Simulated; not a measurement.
## From PBE to G0W0: MoS2/WS2 (heterobilayer)

Wanted: the gap of MoS2/WS2 (heterobilayer) with a many-body correction, and the time that it takes.

Calculated with an electronic-structure code; PBE, then G0W0 on it, plane waves, PAW.

### Step 1. The starting structure

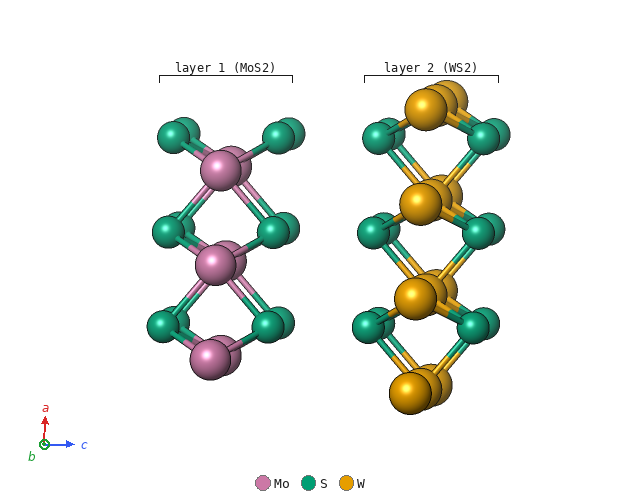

The cell as given, from the side, with the c axis across the page (molybdenum pink, sulfur teal, tungsten orange). 3×2×1 cells are drawn. Bonds to atoms that aren't drawn are left out. Some periodic images of atoms are drawn too.

The cell holds 6 atoms: 1 Mo, 4 S and 1 W. Its edges and angles: a = 3.185 Å, b = 3.185 Å, c = 45.800 Å, α = 90.0°, β = 90.0°, γ = 120.0°. Regions: layer 1 (MoS2), 3 atoms (1 Mo and 2 S); layer 2 (WS2), 3 atoms (1 W and 2 S). Vacuum lies along c.

The start is a generated structure, not a measured one. At the settings of the band run the largest force is still 0.11 eV/Å. Spin-orbit coupling is left out unless a step names it. The default PAW set here is soft_2. Its files were made with PBE. The Coulomb interaction is cut off across the vacuum.

### Step 2. Relaxation

The structure is relaxed first.

This step: DFT, PBE with D3(BJ) dispersion, plane waves, PAW.

File input.yaml:

```yaml
crystal:
  lattice:
    - [3.185, 0.0, 0.0]
    - [-1.5925, 2.7582909111, 0.0]
    - [0.0, 0.0, 45.8]
  atoms:
    - { symbol: Mo, position: [0.3333333333, 0.6666666667, 0.4329694323] }
    - { symbol: S, position: [0.6666666667, 0.3333333333, 0.4672489083] }
    - { symbol: S, position: [0.6666666667, 0.3333333333, 0.3986899563] }
    - { symbol: W, position: [0.0, 0.0, 0.5670305677] }
    - { symbol: S, position: [0.6666666667, 0.3333333333, 0.6013100437] }
    - { symbol: S, position: [0.6666666667, 0.3333333333, 0.5327510917] }
  periodic: [true, true, false]
kpoints:
  mp_grid: { grid: [9, 9, 1] }
hamiltonian:
  xc: pbe
  dispersion: d3bj
scf:
  occupations: { method: fermi_dirac, width: 0.02 }
relax:
  f_tol: 0.01
  max_steps: 100
  cell: {}
```

Started as:

```sh
$ dft run input.yaml --threads 3 --pin off --max-ram 64512MiB --backend cuda --events-out ev --progress --plain --runs-dir out --devices 1 --max-vram 24GiB  # rebuilt from the run's record
```

Numbers of over 12 decimals in the logs are rounded to 6 here.

The program printed:

```text
GPUs: using 1 of 1 available (devices: 1).
Engine: dft, x86_64-unknown-linux-gnu
Pseudopotentials: kind: paw
Pseudopotential: Mo, paw, valence charge 14, recommended cutoff 420 eV (normal), Mo.paw
Pseudopotential: S, paw, valence charge 6, recommended cutoff 420 eV (normal), S.paw
Pseudopotential: W, paw, valence charge 14, recommended cutoff 420 eV (normal), W.paw
Functional definition: PBE
  parameter kappa = 0.804
  parameter beta = 0.066725
  exchange = pbe_x(kappa = kappa, mu = beta*pi^2/3)
  correlation = pbe_c(beta = beta)
device memory: the entry about to start is reckoned to put 2.7 GiB on a device that reports 44.0 GiB free (of which the cap on the GPU budget leaves the run 24.0 GiB)
GPU FFT provider: cuFFT
GPU libraries: cuBLAS 13.8.2, cuFFT 12.4.0, cuSOLVER 12.3.4
Crystal: 6 atoms, lattice volume = 402.360 Å³
Basis set: ecut = 420 eV, 7917 PW (Γ), exchange–correlation on 48×48×640 points (8 copies of the dense FFT grid, shifted against one another)
Bands: 32, of which v1, the nominal top of the filled ones, is band 26 counted from 1 (25 counted from 0)
Symmetry: 6 space group operations
Space group: P3m1 (ITA 156), of the structure as read, at distance tolerance 7.4e-5 Å
k-points: 12 of 81 (time reversal used)
Non-local potential: Mo, projectors of the file, l = 0: 3, l = 1: 2, l = 2: 2, l = 3: 1
Non-local potential: S, projectors of the file, l = 0: 2, l = 1: 2, l = 2: 2
Non-local potential: W, projectors of the file, l = 0: 3, l = 1: 2, l = 2: 2, l = 3: 1
PAW form: soft (Blöchl's): semilocal exchange-correlation on the pseudo side does not see the compensation charge
PAW one-centre angular grid: Mo, 590 points (default); XC on 64 Gauss nodes
PAW one-centre angular grid: S, 110 points (default); XC on 64 Gauss nodes
PAW one-centre angular grid: W, 590 points (default); XC on 64 Gauss nodes
Initial density: superposition of atomic densities (neutral atoms: chi_scale 0, normalization atom), corrected by the library's trained network
Initial wavefunctions: pseudopotential atomic-orbital guess
GPU buffer pool allocated for 184320 grid points (all kernels)
GPU transforms: local potential and band sums: pruned to the plane-wave sphere, on 24×24×320
Functional: x = pbe(κ = 0.804, μ = 0.219515), c = pbe(β = 0.066725)
SCF iter   1: F=—  HF=-18956.185591 eV  |F-HF|=—  |Δ(HF+E_count)|=         —  Δρ=2.83e-3  dr2=3.44e-2  ethr=1.77e-3  ⟨swp⟩=16.7  Hψ=3155  notcnv=0
preconditioner: auto → Resta (q_TF=auto, 1.940 Å⁻¹)  ε∞=2.9  [insulator: Δε(μ)=1.064 eV  Ē_g=7.980 eV  σ=0.020 eV  W_gap=1.00  n_scr=28 (ndim 8)  ℏωp=11.1 eV  f_vac=0.716  D(μ)=0.00/eV (n_scr^D=0)  ε∞_Penn≈2.9  vacuum switching on, ρ_ref=4.6e-3 e/Å³]
SCF iter   2: F=—  HF=-18956.194757 eV  |F-HF|=—  |Δ(HF+E_count)|=   9.17e-3  Δρ=1.71e-3  dr2=1.61e-2  ethr=6.61e-5  ⟨swp⟩=4.7  Hψ=1135  notcnv=0  defer=12
SCF iter   3: F=—  HF=-18956.195877 eV  |F-HF|=—  |Δ(HF+E_count)|=   1.12e-3  Δρ=1.04e-3  dr2=3.40e-3  ethr=3.10e-5  ⟨swp⟩=3.5  Hψ=735  notcnv=0  defer=12
SCF iter   4: F=—  HF=-18956.198340 eV  |F-HF|=—  |Δ(HF+E_count)|=   2.46e-3  Δρ=5.45e-4  dr2=3.74e-3  ethr=6.54e-6  ⟨swp⟩=3.3  Hψ=805  notcnv=0  defer=12
SCF iter   5: F=—  HF=-18956.198351 eV  |F-HF|=—  |Δ(HF+E_count)|=   1.11e-5  Δρ=1.55e-4  dr2=1.36e-4  ethr=6.54e-6  ⟨swp⟩=3.2  Hψ=680  notcnv=0  defer=12
SCF iter   6: F=—  HF=-18956.198350 eV  |F-HF|=—  |Δ(HF+E_count)|=   1.33e-6  Δρ=6.75e-5  dr2=6.81e-5  ethr=2.61e-7  ⟨swp⟩=3.2  Hψ=945  notcnv=0  defer=12
SCF iter   7: F=—  HF=-18956.198312 eV  |F-HF|=—  |Δ(HF+E_count)|=   3.78e-5  Δρ=3.58e-5  dr2=1.46e-5  ethr=1.31e-7  ⟨swp⟩=2.7  Hψ=599  notcnv=0  defer=12
SCF iter   8: F=—  HF=-18956.198311 eV  |F-HF|=—  |Δ(HF+E_count)|=   9.84e-7  Δρ=1.15e-5  dr2=8.01e-7  ethr=2.82e-8  ⟨swp⟩=3.0  Hψ=684  notcnv=0  defer=12
SCF iter   9: F=—  HF=-18956.198312 eV  |F-HF|=—  |Δ(HF+E_count)|=   5.96e-7  Δρ=9.19e-6  dr2=9.30e-7  ethr=1.54e-9  ⟨swp⟩=3.2  Hψ=850  notcnv=0  defer=12
SCF iter  10: F=-18956.198311 eV  HF=-18956.198312 eV  |F-HF|=6.81e-8  |Δ(HF+E_count)|=   1.05e-7  Δρ=2.06e-6  dr2=8.36e-8  ethr=1.92e-10  ⟨swp⟩=6.0  Hψ=2180  notcnv=0
SCF 1 converged in 10 iterations: F = -18956.198311 eV  dr2 = 8.36e-8
  greatest PAW one-centre occupation: 1.000 electrons in one spin orbital (limit 2), on the W atom at site 3 (counted from 0), in its partial waves of l = 0
relax step   1: F+E_penalty+E_count = -18956.19831149 eV  Δ(F+E_penalty+E_count) = +0.000e0 eV  max|allowed force component| = 7.202e-1 eV/Å  Δτ_max = 0.0000 Å  P = -3.908 N/m  Ω = 402.360 Å³  fix = [c, alpha, beta]  reactions: c -0.000 N/m  (10 SCF iters, dr2 threshold 1.00e-7 eV, accepted)
[...]
relax step   2: F+E_penalty+E_count = -18956.30452768 eV  Δ(F+E_penalty+E_count) = -1.062e-1 eV  max|allowed force component| = 2.384e-1 eV/Å  Δτ_max = 0.1946 Å  P = +0.456 N/m  Ω = 395.656 Å³  energy of the carried Pulay correction = +2.539e-4 eV  fix = [c, alpha, beta]  reactions: c +0.000 N/m  (10 SCF iters, dr2 threshold 6.00e-7 eV, accepted)
[...]
relax step   3: F+E_penalty+E_count = -18956.30572529 eV  Δ(F+E_penalty+E_count) = -1.198e-3 eV  max|allowed force component| = 3.675e-1 eV/Å  Δτ_max = 0.1195 Å  P = -0.632 N/m  Ω = 393.844 Å³  energy of the carried Pulay correction = +3.232e-4 eV  fix = [c, alpha, beta]  reactions: c -0.000 N/m  (10 SCF iters, dr2 threshold 6.00e-7 eV, accepted)
[...]
relax step   4: F+E_penalty+E_count = -18956.31351089 eV  Δ(F+E_penalty+E_count) = -7.786e-3 eV  max|allowed force component| = 1.017e-2 eV/Å  Δτ_max = 0.0309 Å  P = +0.044 N/m  Ω = 394.642 Å³  energy of the carried Pulay correction = +2.926e-4 eV  fix = [c, alpha, beta]  reactions: c +0.000 N/m  (8 SCF iters, dr2 threshold 6.00e-7 eV, accepted)
[...]
relax step   5: F+E_penalty+E_count = -18956.31354851 eV  Δ(F+E_penalty+E_count) = -3.763e-5 eV  max|allowed force component| = 1.222e-3 eV/Å  Δτ_max = 0.0052 Å  P = -0.002 N/m  Ω = 394.701 Å³  energy of the carried Pulay correction = +2.904e-4 eV  fix = [c, alpha, beta]  reactions: c -0.000 N/m  (10 SCF iters, dr2 threshold 6.47e-9 eV, accepted)
[...]
relax step   6: F+E_penalty+E_count = -18956.31326282 eV  Δ(F+E_penalty+E_count) = +2.857e-4 eV  max|allowed force component| = 1.271e-3 eV/Å  Δτ_max = 0.0000 Å  P = -0.002 N/m  Ω = 394.701 Å³  fix = [c, alpha, beta]  reactions: c -0.000 N/m  stress off target by 2.18e-3 N/m on what of the cell is left free  SCF on the basis re-selected at this cell (its energy is not comparable with the rows above)  (8 SCF iters)
basis re-selected at this cell: Δ(F+E_penalty+E_count) = +2.857e-4 eV, ΔP = -0.000 N/m vs the last step (what re-selecting the basis moved, of the pressure what is left beyond the Pulay correction that the steps carried, after the strain that the cell walked since its last selection, with what the two solves' SCF thresholds leave and, on support functions, any second-order correction that the steps lacked; it is no m [...]
SCF converged after 8 iterations
Free energy (F): -18956.313263 eV
Harris-Foulkes:  -18956.313263 eV  (|F-HF|=9.82e-11)
Internal energy: -18956.313263 eV  (E = F + TS)
E sigma→0 (E₀):  -18956.313263 eV
Fermi energy:    -4.864492 eV
--- Per-component energies (eV) ---
  E_band       = -1198.226958
  E_kinetic    = 1323.184955
  E_local      = -213831.224157  (includes V_loc(G=0)·N_el)
  E_nonlocal   = 256.528933
  E_hartree    = 106081.078574
  E_xc         = -840.954502
  E_vxc        = -820.386761  (∫ρ·V_xc dr)
  E_paw        = -14164.707266  (= ΣΔE_a)
  E_vpaw       = -288.486900  (= ΣTr[D̂ρ^β])
  E_aug_tail   = -0.000024  (compensation charges beyond the density's cutoff)
  E_ewald      = 102221.903529
  E_disp       = -2.123306  (pairwise vdW)
  E_smearing   = -0.000000  (= −TS)
  E_closure    = 0.000000  (closes the sum)
  Σ components = -18956.313263   (vs F -18956.313263, Δ=0.00e0)
--- Forces (eV/Å), atoms counted from 1 ---
  atom   1  Mo     0.00000000    -0.00000000    -0.00059099
  atom   2  S      0.00000000    -0.00000000     0.00127082
  atom   3  S      0.00000000    -0.00000000     0.00083934
  atom   4  W      0.00000000    -0.00000000     0.00055826
  atom   5  S      0.00000000     0.00000000    -0.00107761
  atom   6  S      0.00000000    -0.00000000    -0.00100012
  max |Σ_I F_I| component: 2.98e-7 eV/Å
--- 2D stress c σ (N/m, compression-positive) ---
       -0.002178       0.000000      -0.000000
        0.000000      -0.002178      -0.000000
       -0.000000      -0.000000      -0.000000
  P = ½ c Tr σ = -0.0022 N/m
--- Band table (eV; the first three rows and the last of 12) ---
[... rows of the band table ...]
--- Relaxed structure (5 steps of the walk, 5 accepted, 1 SCFs on fresh bases) ---
  F+E_penalty+E_count = -18956.31326282 eV   max|allowed force component| = 1.271e-3 eV/Å   (the final SCF, on the basis selected at the relaxed cell)
  cell:  # Å, volume = 394.7014 Å³
    - [3.154542, -1.1271783273795275e-18, 0]
    - [-1.577271, 2.731913, 0]
    - [0, 0, 45.8]
  atoms:
    - { symbol: Mo, position: [0.333333, 0.666667, 0.427539] }
    - { symbol: S, position: [0.666667, 0.333333, 0.461716] }
    - { symbol: S, position: [0.666667, 0.333333, 0.393323] }
    - { symbol: W, position: [9.571843703311029e-18, -8.635067969019559e-17, 0.572461] }
    - { symbol: S, position: [0.666667, 0.333333, 0.606910] }
    - { symbol: S, position: [0.666667, 0.333333, 0.538052] }
```

Elapsed: 12 s, on 1 × NVIDIA H100 80GB HBM3 (shared by 3 runs) with 3 threads of AMD EPYC 7R13 (Zen 3), shared host; peak memory 1.1 GiB; 12 s of CPU time.

The steps of the relaxation:

```
step  energy less that of the first step (eV)  largest force component (eV/Å)  volume (Å³)
   1                                   0.0000                          0.7202       402.36
   2                                  -0.1062                          0.2384       395.66
   3                                  -0.1074                          0.3675       393.84
   4                                  -0.1152                          0.0102       394.64
   5                                  -0.1152                          0.0012       394.70
  6*                                  -0.1150                          0.0013       394.70
```

Relaxation steps marked * repeat the geometry before them on a plane-wave basis chosen anew for their cell, so energy and pressure can jump there.

Forces are held to the 6 operations that the run works with; a distortion that breaks them can't arise in this run.

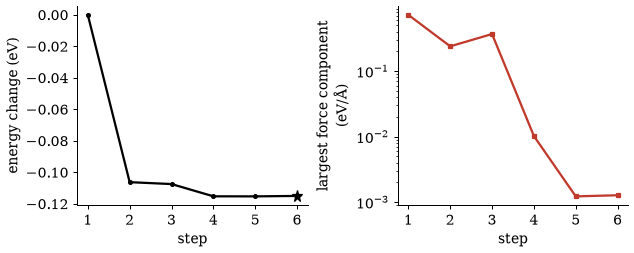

Energy and largest force along the relaxation. Stars mark steps on a basis chosen anew.

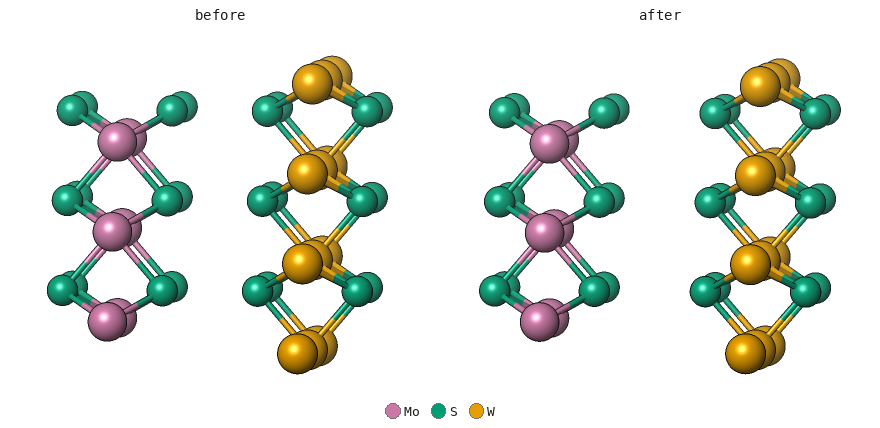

Before and after, at one scale. Bonds to atoms that aren't drawn are left out.

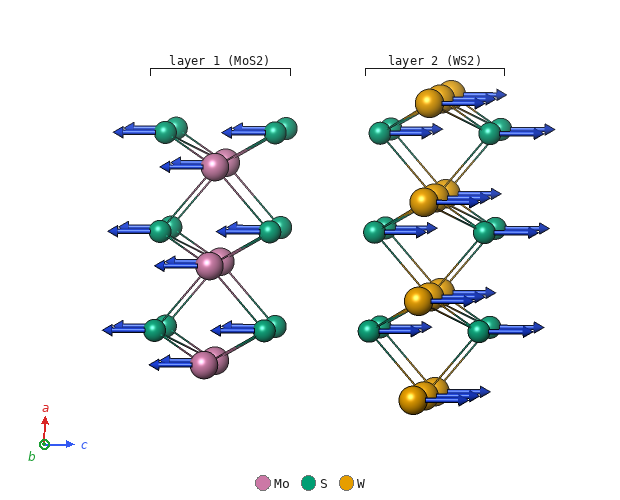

Displacements in the relaxation, exaggerated, measured against the changing cell; the longest in the cell stands for 0.26 Å. Bonds to atoms that aren't drawn are left out. 3×2×1 cells are drawn. Some periodic images of atoms are drawn too.

```
cell as run  before  after  change
      a (Å)   3.185  3.155  -1.0 %
      b (Å)   3.185  3.155  -1.0 %
```

The atoms that moved most (Å, along periodic axes as changes of fractional coordinates times the final cell, across vacuum about the mean position):

```
atom     dx     dy      dz  length
  S5  0.000  0.000   0.256   0.256
  S2  0.000  0.000  -0.253   0.253
  W4  0.000  0.000   0.249   0.249
 Mo1  0.000  0.000  -0.249   0.249
  S3  0.000  0.000  -0.246   0.246
  S6  0.000  0.000   0.243   0.243
```

The relaxed structure:

```xyz
6
Lattice="3.1545 0.0000 0.0000 -1.5773 2.7319 0.0000 0.0000 0.0000 45.8000" Properties=species:S:1:pos:R:3
Mo    0.0000    1.8213   19.5813
S     1.5773    0.9106   21.1466
S     1.5773    0.9106   18.0142
W     0.0000    0.0000   26.2187
S     1.5773    0.9106   27.7965
S     1.5773    0.9106   24.6428
```

The program's warnings for this run: band table not solved further.

### Step 3. Bands along the symmetry lines

Levels along a band path and on the mesh show where this functional puts the band edges.

This step: DFT, PBE, plane waves, PAW.

The cell differs from the one that the last finished run ended in (c 45.800 → 42.800 Å).

File input.yaml:

```yaml
crystal:
  lattice:
    - [3.1545418407, 0.0, 0.0]
    - [-1.5772709203, 2.7319133713, 0.0]
    - [0.0, 0.0, 42.8]
  atoms:
    - { symbol: Mo, position: [0.3333333333, 0.6666666667, 0.4223355719] }
    - { symbol: S, position: [0.6666666667, 0.3333333333, 0.4589079125] }
    - { symbol: S, position: [0.6666666667, 0.3333333333, 0.3857211132] }
    - { symbol: W, position: [0.0, 0.0, 0.5774157734] }
    - { symbol: S, position: [0.6666666667, 0.3333333333, 0.6142788868] }
    - { symbol: S, position: [0.6666666667, 0.3333333333, 0.5405943044] }
  periodic: [true, true, false]
kpoints:
  mp_grid: { grid: [9, 9, 1] }
  band_path:
    path:
      - [0, 0, 0]
      - [0.5, 0, 0]
      - [0.3333333333333, 0.3333333333333, 0]
      - [0, 0, 0]
    npoints: 6
hamiltonian:
  xc: pbe
scf:
  occupations: { method: fermi_dirac, width: 0.02 }
  n_extra_bands: 6
output:
  eigenvalues: true
  forces: true
  stress: true
  write_density: true
  write_potential: true
  elf: true
  volumetric_format: npy
```

The program printed:

```text
[...]
GPUs: using 1 of 1 available (devices: 1).
[...]
GPU FFT provider: cuFFT
GPU libraries: cuBLAS 13.8.2, cuFFT 12.4.0, cuSOLVER 12.3.4
Crystal: 6 atoms, lattice volume = 368.848 Å³
Basis set: ecut = 420 eV, 7127 PW (Γ), exchange–correlation on 48×48×576 points (8 copies of the dense FFT grid, shifted against one another)
Bands: 32, of which v1, the nominal top of the filled ones, is band 26 counted from 1 (25 counted from 0)
Symmetry: 6 space group operations
[...]
k-points: 12 of 81 (time reversal used)
[...]
GPU buffer pool allocated for 165888 grid points (all kernels)
[...]
SCF iter   1: F=—  HF=-18954.179643 eV  |F-HF|=—  |Δ(HF+E_count)|=         —  Δρ=3.15e-3  dr2=6.08e-2  ethr=1.77e-3  ⟨swp⟩=17.3  Hψ=3172  notcnv=0
[...]
SCF iter  10: F=-18954.189957 eV  HF=-18954.189957 eV  |F-HF|=5.74e-9  |Δ(HF+E_count)|=   2.51e-8  Δρ=2.00e-6  dr2=2.61e-8  ethr=1.92e-10  ⟨swp⟩=21.2  Hψ=5191  notcnv=0
SCF 1 converged in 10 iterations: F = -18954.189957 eV  dr2 = 2.61e-8
[...]
NSCF: frozen V_eff on 19 k-points, pencils in batches of 32, up to order 144
SCF converged after 10 iterations
Free energy (F): -18954.189957 eV
[...]
Internal energy: -18954.189957 eV  (E = F + TS)
E sigma→0 (E₀):  -18954.189957 eV
Fermi energy:    -4.864632 eV
[...]
--- Forces (eV/Å), atoms counted from 1 ---
  atom   1  Mo    -0.00000000    -0.00000000    -0.05471308
  atom   2  S     -0.00000000    -0.00000000     0.00655897
  atom   3  S     -0.00000000    -0.00000000    -0.11270267
  atom   4  W     -0.00000000    -0.00000000     0.05762795
  atom   5  S      0.00000000     0.00000000     0.10859458
  atom   6  S      0.00000000     0.00000000    -0.00537680
  max |Σ_I F_I| component: 1.11e-5 eV/Å
--- 2D stress c σ (N/m, compression-positive) ---
        4.119453       0.000000       0.000000
        0.000000       4.119453       0.000000
        0.000000       0.000000       0.000000
  P = ½ c Tr σ = 4.1195 N/m
--- Band table (eV; the first three rows and the last of 12) ---
[... rows of the band table ...]
```

Wall time 4 s (1 × NVIDIA H100 80GB HBM3 (shared by 3 runs) with 3 threads); peak memory 1.1 GiB; 4.5 s of CPU time.

This step gave:

* filled bands: 26
* gap: 1.429 eV
* valence top at: Γ
* conduction bottom at: K
* least direct gap: 1.551 eV
* cell height: 42.8 Å
* thickness between outer atoms: 9.782 Å
* ionisation potential (top face): 5.563 eV
* electron affinity (top face): 4.134 eV

Over mesh and path the gap is 1.429 eV, from k = Γ to k = (0.333, 0.333, 0.000). The least direct gap found is 1.551 eV, at k = (0.333, 0.333, 0.000).

Electronic bands along the path, in eV, zero at the top of the highest nominally filled band:

```
point  band 23  band 24  band 25  band 26  band 27  band 28  band 29  band 30
    Γ    -1.68    -1.68    -0.54     0.00     2.49     2.49     2.72     2.72
    M    -1.33    -1.25    -1.13    -0.91     2.00     2.49     2.85     3.23
    K    -2.75    -2.34    -0.34    -0.12     1.43     1.82     2.68     3.14
    Γ    -1.68    -1.68    -0.54     0.00     2.49     2.49     2.72     2.72
```

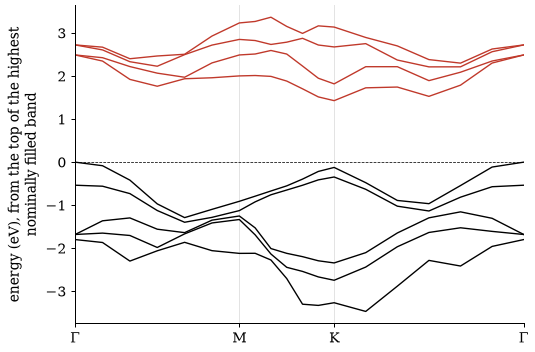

Electronic bands along the path; lines of filled and empty bands in two colours.

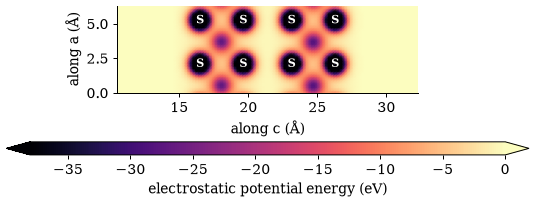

Electrostatic potential energy in the ca plane at fractional y = 0.333, with atoms of S within 0.2 Å of it. With pseudopotentials it is smooth inside the atoms' cores, unlike the true potential. The far vacuum is left out of the map.

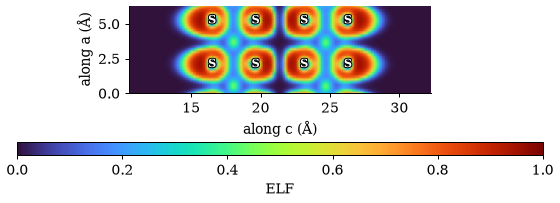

ELF in the ca plane at fractional y = 0.333, with atoms of S within 0.2 Å of it. It is the smooth field of the valence electrons, not physical close to the nuclei. The far vacuum is left out of the map.

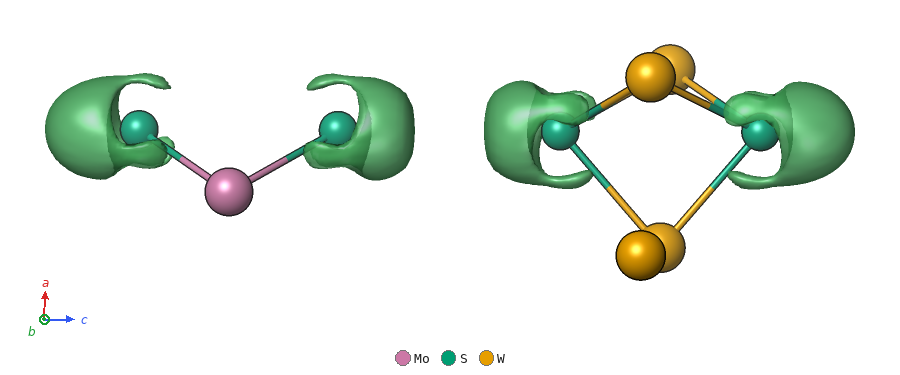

Surface of ELF = 0.85. Bonds to atoms that aren't drawn are left out.

[end of part 1 of 2]

[Paths, hosts, dates, memory and timing lines, banners, echoed tables and standing remarks are left out of the program output.]

[Logs are printed without paths, hosts, clocks, repeated set-up lines and the standing remarks that a program may print on its own settings, such as how far it seeks lower states.]

[Runs of the session that timed out or met a known fault of the program may be left out.]

[Cells called generated may have been cut or substituted from an entry of the Crystallography Open Database or the Materials Project.]

[Hosts, paths, dates, database ids (printed as entryN), source tags and the programs' standing remarks are cut or masked in the printed files.]
